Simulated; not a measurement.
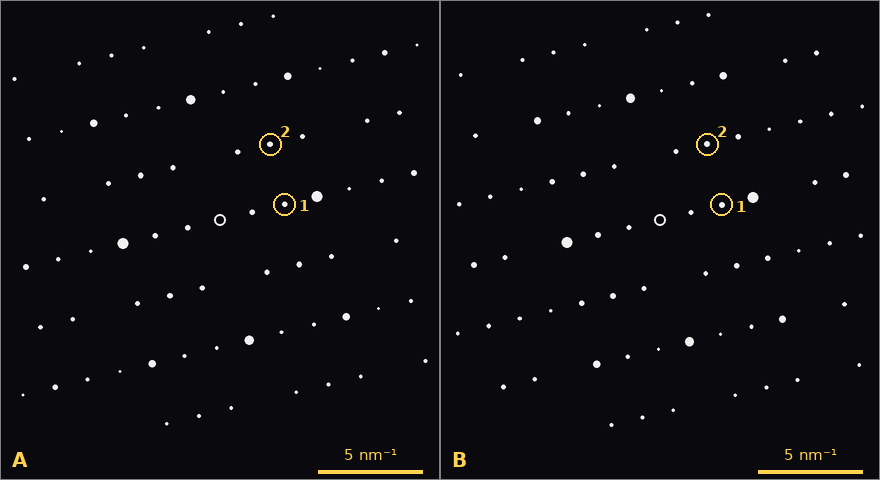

Kinematic electron diffraction patterns (120 kV, B = 0.5 Å², same scale) along [100] of the run's own cell, for the start and the end of one relaxation of Si2B with the program, DFT PBE, scalar-relativistic, plane waves, PAW. k mesh 12×12×6. The start is a generated model structure, and the relaxation ends in the nearest stationary point of its symmetry, not necessarily the ground state. Spot 1 is 0 0 -2 and spot 2 is 0 1 -2 in both.

Start structure:

```
CELL_PARAMETERS angstrom
3.33460 0.00000 0.00000
0.00000 3.33460 0.00000
0.00000 0.00000 6.19259
ATOMIC_POSITIONS crystal
Si 0.00000 0.00000 0.00000
Si 0.50000 0.50000 0.00000
Si 0.50000 0.00000 0.64550
Si 0.00000 0.50000 0.35450
B 0.50000 0.00000 0.31054
B 0.00000 0.50000 0.68946
```

Q: Which pattern belongs to the start structure, and which to the relaxed one?

A: A is the start: its cell gives d(1) = 3.096 Å, d(2) = 2.269 Å and an angle of 42.9°. B is the relaxed structure, with d(1) = 3.231 Å (+4.4 %), d(2) = 2.306 Å (+1.6 %) and 44.5°.

Q: Name reflections whose intensity changes strongly on relaxation.

A: 0 0 2 goes from 5.9 to 10 % of the strongest spot.

Q: Summarise the relaxation behind the change.

A: The volume changed by +1.6 % to 11.67 Å³ an atom; with the mean shift removed, the atoms moved by up to 0.05 Å relative to the cell; the space group stayed P4/nmm (No. 129); the free energy fell by 12 meV an atom. Relaxed cell: a = 3.291 Å, b = 3.291 Å, c = 6.462 Å, α = 90.00°, β = 90.00°, γ = 90.00°.

Timing: the PBE cell relaxation behind this (6 atoms in its input) took 85 s of wall time on one thread of Arm Neoverse V1, with a peak memory of 0.4 GiB. The command was `dft run input.yaml --threads 1 --pin off --max-ram 2560MiB --backend cpu --events-out ev --progress --plain --runs-dir out`. The host was shared with other jobs. The program was a development build.
